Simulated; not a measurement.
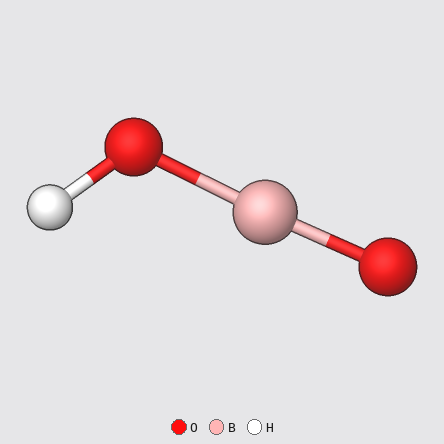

Rendered structure (ball-and-stick style).

The geometry was computed by an optimisation with PBE0-D4/def2-TZVP. No frequency run is at hand to confirm it as a minimum.

Give the formula.

BHO2, 4 atoms: 1 boron, 1 hydrogen and 2 oxygen.

Give a SMILES string for it.

O=BO

How many bonds of each kind are drawn?

2 B–O, 1 O–H.

The parts below concern this one geometry. Atoms keep their numbers from picture to picture.

### Charges

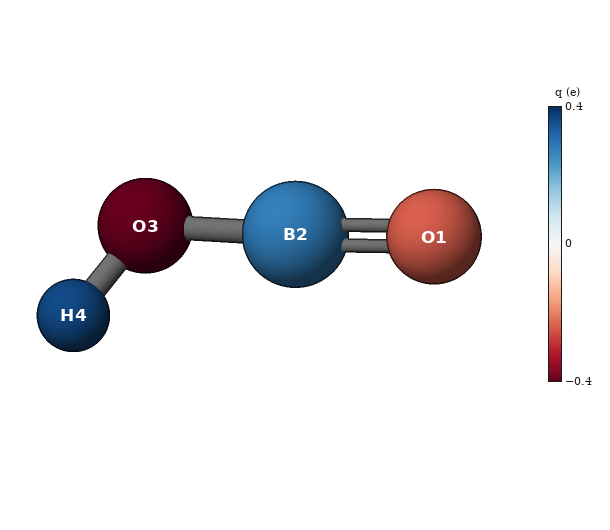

Atoms are coloured by their Mulliken charges. No frequency run is at hand to confirm it as a minimum. Method: RKS PBE0-D4/def2-TZVP.

Give the Mulliken charges atom by atom.

| atom | value (e) |
| --- | --- |
| O1 | −0.24 |
| B2 | 0.28 |
| O3 | −0.40 |
| H4 | 0.36 |

### Dipole moment

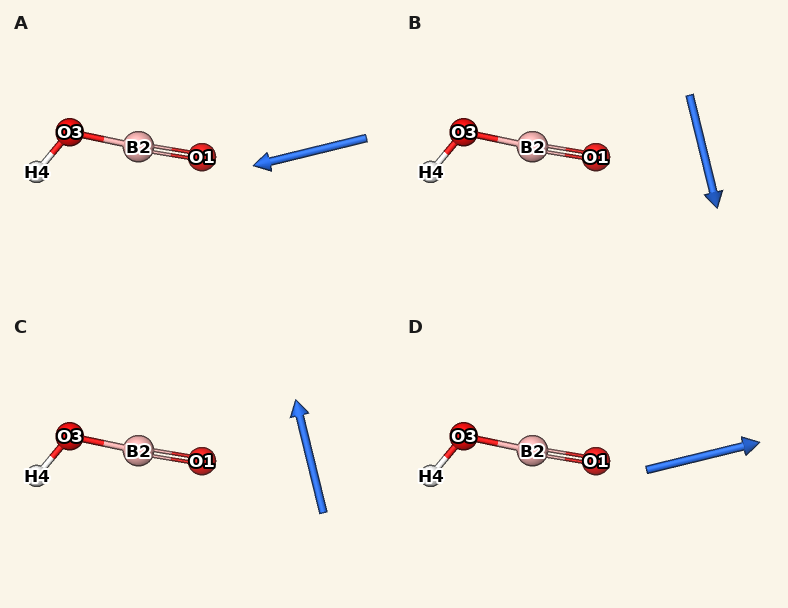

The same molecule four times, each with an arrow. No frequency run is at hand to confirm it as a minimum. Method: RKS PBE0-D4/def2-TZVP.

Which arrow points along the dipole moment, from the negative to the positive end?

A. The dipole moment is 3.87 D; it points from the side of O1 to the side of H4 (the outermost atoms at the two ends).

### Electronic properties

No frequency run is at hand to confirm it as a minimum. Level of theory: RKS PBE0-D4/def2-TZVPP.

Computed properties:

- HOMO energy (Kohn–Sham orbital): −9.39 eV
- LUMO energy (Kohn–Sham orbital): −0.48 eV
- HOMO–LUMO gap: 8.91 eV

Mulliken values depend strongly on the basis set and can even reverse the polarity of a bond.

Wall time of the runs with 4 atoms in the input: PBE0-D4/def2-TZVPP, 1.2 s; PBE0-D4/def2-TZVP relaxation, 13 s. They ran on 2 threads of Intel Xeon Platinum 8259CL. Launch command: `dft run in.yaml --threads 2 --pin off --events-out ev --progress --plain --max-ram 4352MiB`. This isn't a like-for-like benchmark. The hosts were shared, and the program was a development build.
